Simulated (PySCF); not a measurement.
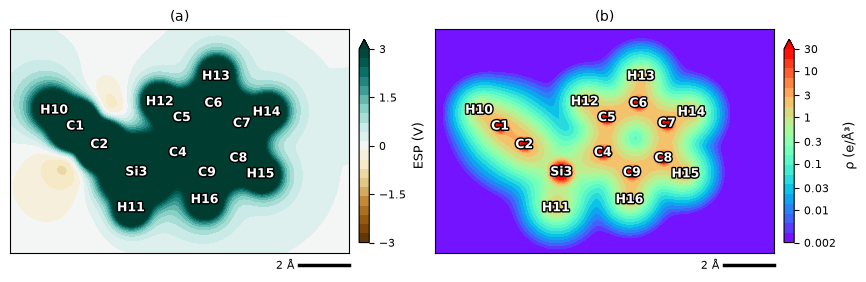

Figure. C₈H₇Si (SMILES C#C[SiH]c1ccccc1) (doublet). (a) electrostatic potential; (b) total electron density on the molecular plane.

Geometry: GFN2-xTB.

Theory: UKS B3LYP, pcH-1 on C H Si, non-relativistic, mean-field spin-orbit, GIAO (PySCF).

Input file:

```
{"job": {"kind": "epr", "basis": "pcH-1"}, "charge": 0, "multiplicity": 2}
C      3.981205    -1.190200     0.363242
C      3.134074    -0.482125    -0.129471
Si     1.855861     0.606699    -0.817902
C      0.106346     0.343327    -0.312690
C     -0.228734    -0.600807     0.670699
C     -1.537040    -0.782252     1.061069
C     -2.552404    -0.028829     0.486570
C     -2.239679     0.911996    -0.484843
C     -0.932356     1.097816    -0.879257
H      4.716977    -1.814188     0.780920
H      2.213202     1.491600    -1.908842
H      0.556988    -1.191551     1.120485
H     -1.775507    -1.514830     1.819385
H     -3.577634    -0.173833     0.793009
H     -3.026012     1.501929    -0.935110
H     -0.702885     1.834192    -1.638676
```

Run with:

```sh
OMP_NUM_THREADS=1 python probes_run.py task.json out
```

What do the fields say about this system?

The section cuts through C, Si and H sites.
C–C (1.21 Å): the density is about 2.8 e/Å³ at the midpoint.
C–Si (1.81 Å): the density is about 0.96 e/Å³ at the midpoint.
C–H (1.05 Å): the density is about 2.2 e/Å³ at the midpoint.
C–C (1.38 Å): the density is about 2.1 e/Å³ at the midpoint.
Si–H (1.45 Å): the density is about 0.83 e/Å³ at the midpoint.
Outside the dense part of the molecule the potential is most negative (−0.8 V) near C2.

Timing: the PySCF run behind this (16 atoms in its input) took 1.9 min on one thread of Arm Neoverse V1, with a peak memory of 1 GiB. The host was shared, so the time is rough.
